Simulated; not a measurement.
Single-point calculation, with input and output: BaZrO$_{3}$

BaZrO$_{3}$ (Pm-3m, 5 atoms in the cell), computed with DFT, PBE, plane waves, PAW, Ueff = 8 eV on Zr d.

The structure was built on a prototype by a generator; it need not be a known phase. The run did not end well. Figures and captions count atoms from 1; the log counts them from 0 in places.

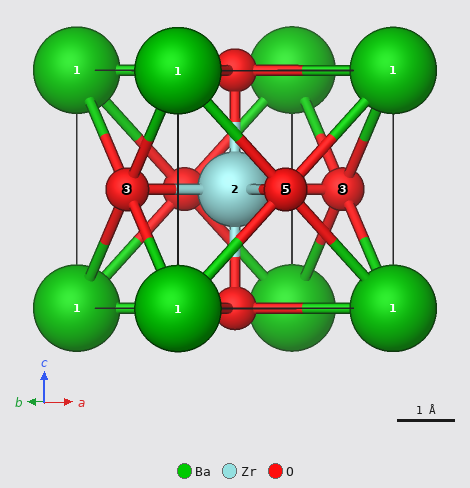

*The input geometry (ball-and-stick view of the cell of the calculation, seen at an oblique angle; atoms are numbered from 1 in the order of the input). An atom can appear more than once, as a periodic image.*

### Input
```yaml
crystal:
  lattice:
    - [4.2283851526, 0.0, 0.0]
    - [0.0, 4.2283851526, 0.0]
    - [0.0, 0.0, 4.2283851526]
  atoms:
    - { symbol: Ba, position: [0.0, 0.0, 0.0] }
    - { symbol: Zr, position: [0.5, 0.5, 0.5] }
    - { symbol: O, position: [0.0, 0.5, 0.5] }
    - { symbol: O, position: [0.5, 0.5, 0.0] }
    - { symbol: O, position: [0.5, 0.0, 0.5] }
  symmetry: { detect: false }
basis:
  ecutwfc: 420
  ecutrho_ratio: 4
kpoints:
  mp_grid: { grid: [12, 12, 12] }
hamiltonian:
  xc: pbe
  hubbard: { sites: [{ species: Zr, l: d, u_eff: 8.0 }], double_counting: amf }
scf:
  occupations: { method: gaussian, width: 0.05 }
output:
  forces: true
  stress: true
  write_density: true
  write_potential: true
  elf: true
  volumetric_format: npy
```

Machine: 4 threads of Arm Neoverse V2, 24 GiB of memory available, shared host.

Command:
```bash
dft run input.yaml --threads 4 --pin off --max-ram 7168MiB --backend cpu --events-out ev --progress --plain --runs-dir out
```

### Output
```
Ba: projections on atomic orbitals take those of the free atom [Kr 4d10] 5s2 5p6 6s2, of charge +0.00 (hamiltonian.pseudopotentials.projection_atoms); the dataset's partial waves leave at most 9.7e-6 of an orbital's norm unspanned inside its sphere
Zr: projections on atomic orbitals take those of the free atom [Ar 3d10] 4s2 4p6 4d2 5s2, of charge +0.00 (hamiltonian.pseudopotentials.projection_atoms); the dataset's partial waves leave at most 4.4e-6 of an orbital's norm unspanned inside its sphere
O: projections on atomic orbitals take those of the free atom [He] 2s2 2p4, of charge +0.00 (hamiltonian.pseudopotentials.projection_atoms); the dataset's partial waves leave at most 1.9e-8 of an orbital's norm unspanned inside its sphere
Engine: dft, aarch64-unknown-linux-gnu
Pseudopotentials: kind: paw
Pseudopotential: Ba, paw, valence charge 10, recommended cutoff 420 eV (normal), Ba.paw
Pseudopotential: Zr, paw, valence charge 12, recommended cutoff 420 eV (normal), Zr.paw
Pseudopotential: O, paw, valence charge 6, recommended cutoff 420 eV (normal), O.paw
Functional definition: PBE
  parameter kappa = 0.804
  parameter beta = 0.06672455060314922
  exchange = pbe_x(kappa = kappa, mu = beta*pi^2/3)
  correlation = pbe_c(beta = beta)
Crystal: 5 atoms, lattice volume = 75.600 Å³
Basis set: ecut = 420 eV, 1419 PW (Γ), exchange–correlation on 60×60×60 points (8 copies of the dense FFT grid, shifted against one another)
Bands: 25, of which v1, the nominal top of the filled ones, is band 20 counted from 1 (19 counted from 0)
Symmetry: 1 space group operations
k-points: 868 of 1728 (time reversal used)
Non-local potential: Ba, projectors of the file, l = 0: 3, l = 1: 2, l = 2: 2, l = 3: 2
Non-local potential: Zr, projectors of the file, l = 0: 3, l = 1: 2, l = 2: 2, l = 3: 2
Non-local potential: O, projectors of the file, l = 0: 2, l = 1: 2, l = 2: 1
PAW form: soft (Blöchl's): semilocal exchange-correlation on the pseudo side does not see the compensation charge
PAW one-centre angular grid: Ba, 194 points (default); XC on 64 Gauss nodes
PAW one-centre angular grid: Zr, 590 points (default); XC on 64 Gauss nodes
PAW one-centre angular grid: O, 110 points (default); XC on 64 Gauss nodes
Initial density: superposition of atomic densities (chi_scale 0.1, normalization cell, long waves kept (reshape's long-wave potential 0.00 eV rms))
Initial wavefunctions: pseudopotential atomic-orbital guess
Functional: x = pbe(κ = 0.804, μ = 0.2195149727645171), c = pbe(β = 0.06672455060314922)
SCF iter   1: F=—  HF=-11844.800535 eV  |F-HF|=—  |Δ(HF+E_count)|=         —  Δρ=4.96e-2  dr2=1.31e0  ethr=3.10e-3  ⟨swp⟩=8.6  Hψ=123785  notcnv=0
preconditioner: auto → Resta (q_TF=auto, 2.454 Å⁻¹)  ε∞=4.9  [insulator: Δε(μ)=2.812 eV  Ē_g=11.912 eV  σ=0.050 eV  W_gap=1.00  n_scr=18 (ndim 8)  ℏωp=23.4 eV  f_vac=0.000  D(μ)=0.00/eV (n_scr^D=0)  ε∞_Penn≈4.9]
SCF iter   2: F=—  HF=-11844.732574 eV  |F-HF|=—  |Δ(HF+E_count)|=   6.80e-2  Δρ=2.26e-2  dr2=4.09e-1  ethr=3.10e-3  ⟨swp⟩=3.3  Hψ=44179  notcnv=0  defer=868
SCF iter   3: F=—  HF=-11844.764369 eV  |F-HF|=—  |Δ(HF+E_count)|=   3.18e-2  Δρ=1.41e-2  dr2=1.06e-1  ethr=1.02e-3  ⟨swp⟩=2.9  Hψ=38987  notcnv=0  defer=868
SCF iter   4: F=—  HF=-11844.775117 eV  |F-HF|=—  |Δ(HF+E_count)|=   1.07e-2  Δρ=2.86e-3  dr2=3.15e-3  ethr=2.65e-4  ⟨swp⟩=3.3  Hψ=41570  notcnv=0  defer=872
SCF iter   5: F=—  HF=-11844.778437 eV  |F-HF|=—  |Δ(HF+E_count)|=   3.32e-3  Δρ=3.03e-4  dr2=5.02e-5  ethr=7.88e-6  ⟨swp⟩=2.1  Hψ=38582  notcnv=0  defer=868
SCF iter   6: F=—  HF=-11844.778540 eV  |F-HF|=—  |Δ(HF+E_count)|=   1.03e-4  Δρ=6.02e-5  dr2=3.14e-6  ethr=1.25e-7  ⟨swp⟩=2.1  Hψ=38704  notcnv=0  defer=843
SCF iter   7: F=—  HF=-11844.778545 eV  |F-HF|=—  |Δ(HF+E_count)|=   4.34e-6  Δρ=2.87e-5  dr2=5.54e-7  ethr=7.84e-9  ⟨swp⟩=2.0  Hψ=34049  notcnv=0  defer=844
SCF iter   8: F=—  HF=-11844.778545 eV  |F-HF|=—  |Δ(HF+E_count)|=   1.38e-7  Δρ=2.67e-5  dr2=4.40e-7  ethr=2.50e-10  ⟨swp⟩=16.4  Hψ=196329  notcnv=0
SCF iter   9: F=-11844.778545 eV  HF=-11844.778545 eV  |F-HF|=5.53e-8  |Δ(HF+E_count)|=   5.43e-8  Δρ=1.08e-5  dr2=7.18e-8  ethr=2.50e-10  ⟨swp⟩=7.0  Hψ=143690  notcnv=0
SCF 1 converged in 9 iterations: F = -11844.778545 eV  dr2 = 7.18e-8
```

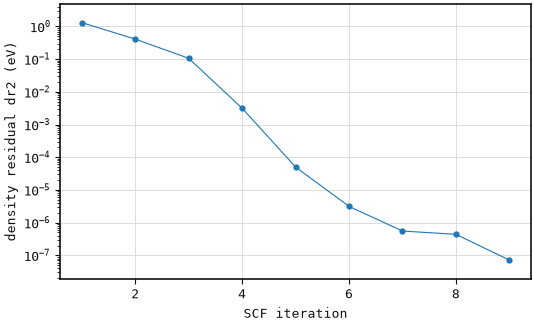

*Convergence of the self-consistent field: density residual dr2 against the SCF iteration.*

The run ended after 9 iterations.

```
  greatest PAW one-centre occupation: 0.995 electrons in one spin orbital (limit 2), on the Zr atom at site 1 (counted from 0), in its partial waves of l = 0
```

### Outcome

- outcome: stopped at the time limit
- space group (tolerance 0.01 Å): Pm-3m (221)
- wall time: 70 s (CPU time 4.6 min)
- peak memory: 2.2 GiB

Settings chosen away from the usual ones: crystal.symmetry = {"detect": false}, kpoints.mp_grid.grid = [12, 12, 12], hamiltonian.hubbard = {"sites": [{"species": "Zr", "l": "d", "u_eff": 8.0}], "double_counting": "amf"}. The run was cut off by its time limit, so the output is incomplete.
